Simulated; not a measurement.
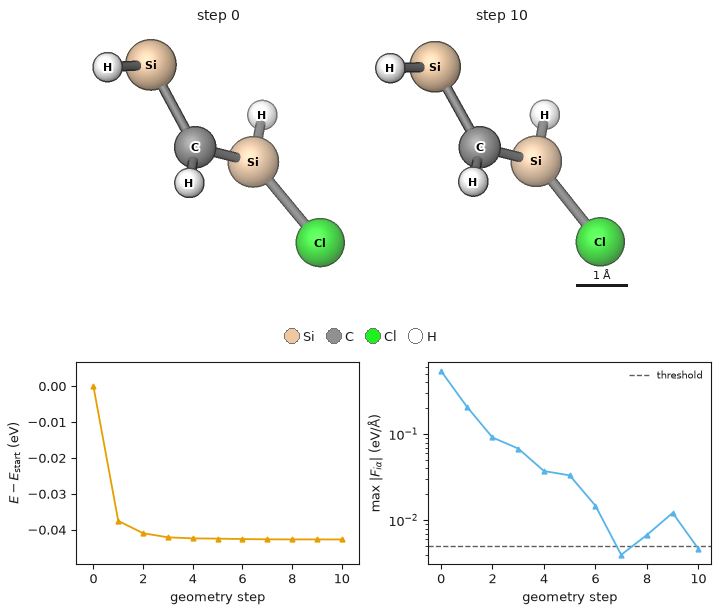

First and last geometry of a relaxation of CH₃ClSi₂, with the history of the run. Style: ball-and-stick. Shown from a free direction.



Theory: RKS PBE0-D4/def2-TZVP. (force threshold 0.005 eV/Å; at most 200 steps)

### Did the run converge, and what did it change?

It converged. After 10 geometry steps the energy has fallen by 0.043 eV. The largest force component goes from 0.54 to 0.0047 eV/Å. The forces were under the threshold at step 7 (counted from 0), but the run went on from there. The atom that moves furthest after the best rigid fit is the Cl atom (0.064 Å). Largest moves by element: Cl 0.064 Å, H 0.056 Å, Si 0.045 Å, C 0.035 Å. Some distances before and after: Cl–Si 2.063 → 2.029 Å, C–Si 1.735 → 1.710 Å, C–Si 1.863 → 1.838 Å, H–Si 1.549 → 1.528 Å. Cost: 65 s on 2 threads of Intel Xeon Platinum 8259CL @ 2.50GHz, with other jobs on the host.

| step | E − E(0), eV | largest force component, eV/Å |
| --- | --- | --- |
| 0 | 0.0000 | 0.5427 |
| 1 | -0.0375 | 0.2095 |
| 2 | -0.0409 | 0.0915 |
| 3 | -0.0421 | 0.0681 |
| 4 | -0.0424 | 0.0373 |
| 5 | -0.0424 | 0.0332 |
| 6 | -0.0426 | 0.0148 |
| 7 | -0.0426 | 0.0040 |
| 8 | -0.0427 | 0.0068 |
| 9 | -0.0427 | 0.0122 |
| 10 | -0.0427 | 0.0047 |
